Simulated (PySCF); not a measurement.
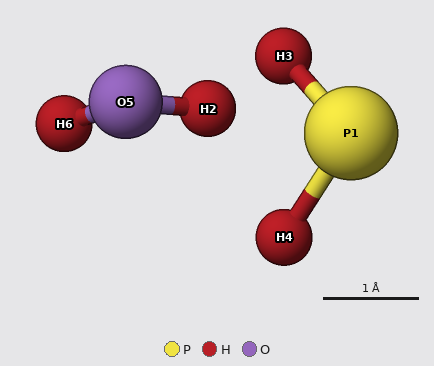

Figure 1. The structure as given in the input (ball-and-stick view, seen at a tilt; atoms are numbered from 1 in the order of the input). Bond lengths as drawn: H–O 0.96 to 1.00 Å and H–P 1.37 to 1.38 Å.

**Run report: PH₄O (charge −1), geometry relaxation**

System: PH₄O, charge −1.
Method: PBE0-D3(BJ)/def2-TZVPD geometry optimisation, gas phase (PySCF 2.14.0).

## Input file
```
{"job": {"xc": "PBE0", "basis": "def2-TZVPD", "d3": "d3bj", "grid": 3, "kind": "geom", "shake": 0.01}, "charge": -1, "multiplicity": 1, "parts": [{"atoms": "0-3", "charge": 0, "multiplicity": 1}, {"atoms": "4-5", "charge": -1, "multiplicity": 1}]}
P     -0.142216     0.038867     0.629457
H      1.775246    -0.358847    -0.310657
H     -0.779650    -0.652994    -0.364961
H     -0.223062     1.197247    -0.116652
O      2.527091    -0.465079    -0.964660
H      2.139383    -0.145673    -1.779016
```

The first line tells a small driver script what to run in PySCF; the rest is the geometry in Å.

Run as:
```bash
OMP_NUM_THREADS=1 python <driver script> task.json out
```

## Log
```
step   0  E = -418.82456366  max force = 0.031599
step   1  E = -418.82821616  max force = 0.007191
step   2  E = -418.82841770  max force = 0.001947
step   3  E = -418.82844905  max force = 0.000549
step   4  E = -418.82847000  max force = 0.000963
step   5  E = -418.82851859  max force = 0.001210
step   6  E = -418.82853082  max force = 0.000487
step   7  E = -418.82853399  max force = 0.000183
optimisation converged
```

## Trajectory as extended XYZ (Å, eV, eV/Å), 8 frames, from step=0 to step=7
```
6
Properties=species:S:1:pos:R:3:forces:R:3 step=0 energy=-11396.79688
P    -0.1422    0.0389    0.6295    0.4889  -0.1525   1.6249
H     1.7752   -0.3589   -0.3107   -0.1806   0.0299  -0.0173
H    -0.7796   -0.6530   -0.3650   -0.6922  -0.8345  -0.9680
H    -0.2231    1.1972   -0.1167   -0.0518   1.0533  -0.5156
O     2.5271   -0.4651   -0.9647    0.5853  -0.1591  -0.0491
H     2.1394   -0.1457   -1.7790   -0.1496   0.0629  -0.0749
6
Properties=species:S:1:pos:R:3:forces:R:3 step=1 energy=-11396.89627
P    -0.2271    0.0946    0.6048   -0.1382   0.1280  -0.3698
H     1.8470   -0.3971   -0.2912    0.0984   0.0006  -0.1335
H    -0.9147   -0.6457   -0.4307    0.1100   0.1287   0.2009
H    -0.3251    1.3227   -0.1595    0.0116  -0.2558   0.1807
O     2.6405   -0.5274   -0.8950   -0.0753  -0.0029   0.1231
H     2.2744   -0.2343   -1.7332   -0.0065   0.0015  -0.0013
6
Properties=species:S:1:pos:R:3:forces:R:3 step=2 energy=-11396.90175
P    -0.2300    0.0961    0.5996   -0.0239   0.0259  -0.1001
H     1.8411   -0.3905   -0.3039    0.0185  -0.0084   0.0110
H    -0.9169   -0.6391   -0.4245    0.0112   0.0270   0.0538
H    -0.3303    1.3151   -0.1532   -0.0101  -0.0461   0.0492
O     2.6427   -0.5292   -0.8890   -0.0243   0.0081   0.0074
H     2.2885   -0.2396   -1.7338    0.0286  -0.0064  -0.0213
6
Properties=species:S:1:pos:R:3:forces:R:3 step=3 energy=-11396.90260
P    -0.2328    0.0977    0.5948    0.0283  -0.0167   0.0201
H     1.8434   -0.3904   -0.3058   -0.0006   0.0007  -0.0060
H    -0.9243   -0.6361   -0.4212   -0.0257  -0.0057  -0.0094
H    -0.3390    1.3160   -0.1487   -0.0195   0.0275  -0.0079
O     2.6469   -0.5306   -0.8872    0.0003   0.0035  -0.0070
H     2.3011   -0.2437   -1.7366    0.0172  -0.0093   0.0102
6
Properties=species:S:1:pos:R:3:forces:R:3 step=4 energy=-11396.90317
P    -0.2340    0.0983    0.5916    0.0443  -0.0251   0.0495
H     1.8434   -0.3889   -0.3114   -0.0116   0.0017   0.0057
H    -0.9341   -0.6333   -0.4185   -0.0353  -0.0139  -0.0275
H    -0.3499    1.3189   -0.1444   -0.0217   0.0435  -0.0223
O     2.6523   -0.5328   -0.8836    0.0126   0.0003  -0.0106
H     2.3175   -0.2494   -1.7384    0.0116  -0.0064   0.0052
6
Properties=species:S:1:pos:R:3:forces:R:3 step=5 energy=-11396.90450
P    -0.2345    0.0995    0.5792    0.0519  -0.0246   0.0622
H     1.8445   -0.3848   -0.3286   -0.0260   0.0054   0.0121
H    -0.9701   -0.6227   -0.4112   -0.0349  -0.0178  -0.0390
H    -0.3899    1.3306   -0.1309   -0.0172   0.0440  -0.0293
O     2.6715   -0.5402   -0.8706    0.0349  -0.0077  -0.0087
H     2.3737   -0.2697   -1.7427   -0.0087   0.0007   0.0027
6
Properties=species:S:1:pos:R:3:forces:R:3 step=6 energy=-11396.90483
P    -0.2319    0.0993    0.5730    0.0247  -0.0099   0.0238
H     1.8456   -0.3836   -0.3336   -0.0163   0.0033   0.0077
H    -0.9847   -0.6182   -0.4102   -0.0151  -0.0070  -0.0172
H    -0.4059    1.3358   -0.1267   -0.0074   0.0175  -0.0119
O     2.6792   -0.5431   -0.8650    0.0251  -0.0061  -0.0015
H     2.3929   -0.2775   -1.7424   -0.0109   0.0022  -0.0010
6
Properties=species:S:1:pos:R:3:forces:R:3 step=7 energy=-11396.90491
P    -0.2292    0.0988    0.5701    0.0023   0.0000  -0.0024
H     1.8468   -0.3838   -0.3328   -0.0039   0.0008   0.0006
H    -0.9885   -0.6167   -0.4114   -0.0007   0.0006  -0.0005
H    -0.4100    1.3375   -0.1264   -0.0006  -0.0002   0.0007
O     2.6814   -0.5438   -0.8634    0.0094  -0.0019   0.0021
H     2.3946   -0.2792   -1.7409   -0.0064   0.0007  -0.0004
```

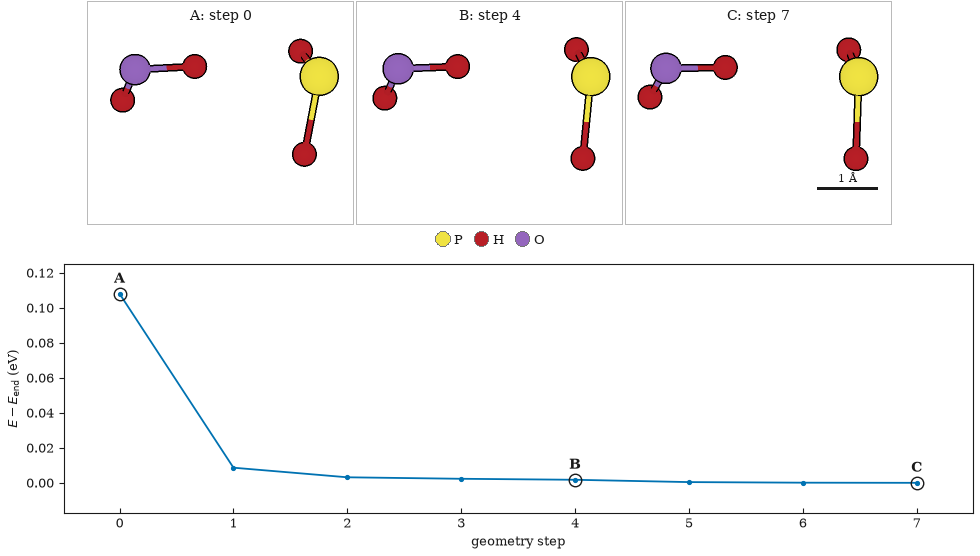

Figure 2. Frames of the relaxation (ball-and-stick view, seen at a tilt) above the curves, on which the letters mark them (steps are counted from 0).

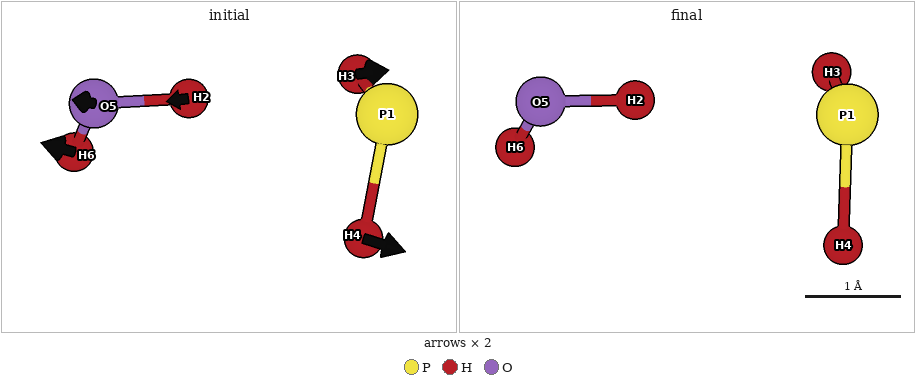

Figure 3. Before (left) and after (right) the relaxation, at one scale (ball-and-stick view, seen at a tilt). The black arrows give the displacements, magnified 2 times. The largest move after the best rigid fit is that of H4, 0.24 Å. Largest moves by element: H 0.24 Å, O 0.14 Å, P 0.03 Å. Distances before and after: P1–H3 1.369 → 1.432 Å, P1–H4 1.380 → 1.433 Å. After 7 geometry steps the energy has fallen by 0.108 eV. The largest force component goes from 1.6 to 0.0094 eV/Å. (Atoms are counted from 1 in the order of the input.)

## Summary

| quantity | value |
| --- | --- |
| outcome | converged |
| total energy | −418.828534 hartree |
| point group | C1 |
| hardware | 1 CPU thread, shared host |
| wall time | 44 s |
| peak memory | 0.53 GiB |

Hardware: one thread of Arm Neoverse N1. The machine was shared with other jobs.
